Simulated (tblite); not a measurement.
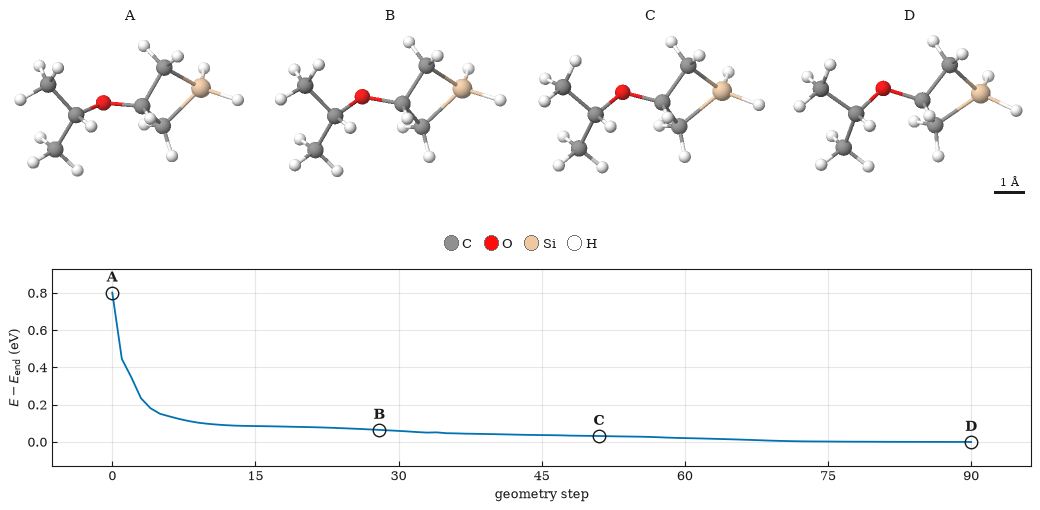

Frames of a relaxation of C6H14OSi, marked on the history of the run. A ball-and-stick model, seen at a tilt.

All numbers below come from GFN2-xTB geometry optimisation, gas phase in tblite 0.8.0. 

**What happens along the run?**

The O atom moves most after the best rigid fit: 0.63 Å. By element the largest moves are O 0.63 Å, H 0.56 Å, C 0.33 Å, Si 0.21 Å. Some distances before and after: C–O 1.353 → 1.415 Å, C–Si 1.847 → 1.907 Å, C–H 1.125 → 1.087 Å, C–O 1.368 → 1.404 Å. Among the angles between lasting bonds that change: O–C–H 119.3° → 109.7°, C–C–O 116.4° → 106.8°, O–C–C 107.1° → 116.4°. Among other motions, torsion angles change about C–O by about 40°, C–O by about 35°, C–C by about 25°. After 90 geometry steps the energy has fallen by 0.802 eV. From step 0 to 28: the O atom moves most (0.24 Å), energy −0.737 eV. From step 28 to 51: an H atom moves most (0.44 Å), energy −0.033 eV. From step 51 to 90: an H atom moves most (0.32 Å), energy −0.032 eV.

Timing: the GFN2-xTB geometry optimisation behind this (22 atoms in its input) took 2.3 s of wall time on one thread of Intel Xeon at 2.5 GHz, with a peak memory of 0.18 GiB. The host was shared with other jobs, which can slow a run.
